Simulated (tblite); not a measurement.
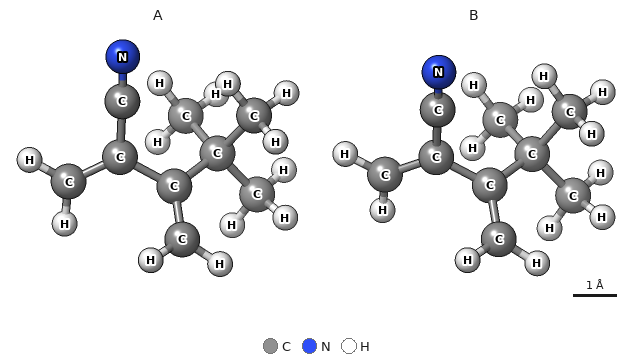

Two geometries of C₉H₁₃N, drawn at one scale. One is the start of a relaxation, the other its converged end. A ball-and-stick model, seen at a tilt.

Theory: tblite, GFN2-xTB geometry optimisation, gas phase. 

> Which of the two is the end point?

Structure A is the relaxed one. The energy falls by 18.8 kJ/mol in 115 geometry steps. The N atom moves most after the best rigid fit: 0.82 Å. Largest moves by element: N 0.82 Å, H 0.58 Å, C 0.51 Å. Among the contacts that change: C–C 1.448 → 1.417 Å, C–C 1.357 → 1.327 Å, C–C 1.457 → 1.482 Å, C–C 1.542 → 1.520 Å. Groups turn about C–C by about 20°.

Time and hardware: the GFN2-xTB geometry optimisation behind this (23 atoms in its input) took 1 s on one thread of Arm Neoverse V1, with a peak memory of 0.18 GiB. The host was shared with other jobs, which can slow a run.
